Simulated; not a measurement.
# Single-point calculation of C₆H₁₂Cl₄Si₄

C₆H₁₂Cl₄Si₄ ((ClSi)4CH26 adamantane), multiplicity 2, set up with UKS BHLYP-d3bjatm/STO-3G.

The geometry comes from this level: PBE-D4/def2-SVP.

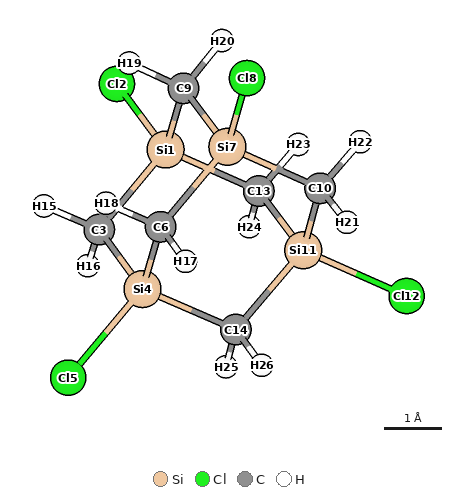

Figure 1. The structure (ball-and-stick view, seen at an oblique angle; atoms are numbered from 1 in the order of the input). Bond lengths as drawn: Cl–Si 2.10 Å, C–H 1.11 Å and C–Si 1.89 Å.

The input
```yaml
crystal:
  periodic: [false, false, false]
  atoms:
    - {symbol: Si, position_ang: [0.218645, -0.665019, 1.763433]}
    - {symbol: Cl, position_ang: [0.460221, -1.399882, 3.712630]}
    - {symbol: C, position_ang: [-0.546620, -1.996671, 0.665565]}
    - {symbol: Si, position_ang: [-0.769144, -1.346750, -1.092948]}
    - {symbol: Cl, position_ang: [-1.618932, -2.835424, -2.301033]}
    - {symbol: C, position_ang: [0.914875, -0.844273, -1.782817]}
    - {symbol: Si, position_ang: [1.691014, 0.495897, -0.703132]}
    - {symbol: Cl, position_ang: [3.560055, 1.044214, -1.480175]}
    - {symbol: C, position_ang: [1.895485, -0.168469, 1.052162]}
    - {symbol: C, position_ang: [0.546389, 1.996809, -0.665372]}
    - {symbol: Si, position_ang: [-1.140546, 1.515921, 0.032619]}
    - {symbol: Cl, position_ang: [-2.401438, 3.191221, 0.068431]}
    - {symbol: C, position_ang: [-0.914619, 0.844843, 1.782701]}
    - {symbol: C, position_ang: [-1.895513, 0.167769, -1.052221]}
    - {symbol: H, position_ang: [0.105240, -2.896298, 0.654969]}
    - {symbol: H, position_ang: [-1.529958, -2.306696, 1.079457]}
    - {symbol: H, position_ang: [0.799211, -0.470112, -2.822528]}
    - {symbol: H, position_ang: [1.584587, -1.729817, -1.823528]}
    - {symbol: H, position_ang: [2.576301, -1.046442, 1.045286]}
    - {symbol: H, position_ang: [2.363233, 0.606616, 1.696210]}
    - {symbol: H, position_ang: [0.426933, 2.404973, -1.691771]}
    - {symbol: H, position_ang: [0.997077, 2.798462, -0.041992]}
    - {symbol: H, position_ang: [-0.480775, 1.632767, 2.434883]}
    - {symbol: H, position_ang: [-1.902048, 0.569063, 2.210815]}
    - {symbol: H, position_ang: [-2.894738, -0.116596, -0.658442]}
    - {symbol: H, position_ang: [-2.044945, 0.553887, -2.083212]}
basis:
  gaussian: {orbitals: STO-3G, nuclear_model: gaussian, point_charges: [{charge: -1.00, position_ang: [8.379, 0.222, 0.960]}]}
magnetization: {spin_polarized: true, initial_magnetization: 1}
hamiltonian: {xc: {name: BHLYP}, dispersion: d3bjatm}
output: {forces: true}
```

Run as:
```bash
dft run in.yaml --threads 4 --pin off --events-out ev --progress --plain --max-ram 6963MiB
```

Log
```
Error: a molecule whose nuclei and cores have a total charge of 172 cannot have a net charge of 0 together with 1 unpaired electrons
```

Outcome

```tsv
quantity	value
outcome	refused by the program
hardware	4 threads of AMD EPYC, 31 GiB of memory available, shared host
```

What went wrong

A setting was made wrong on purpose: the charge and multiplicity don't fit the number of electrons. The program refused the input: “a molecule whose nuclei and cores have a total charge of 172 cannot have a net charge of 0 together with 1 unpaired electrons”

Time and hardware: the run behind this (26 atoms in its input) lasted 0.05 s of wall time on 4 threads of AMD EPYC 7R43. The machine was shared with other jobs. The program was a development build.
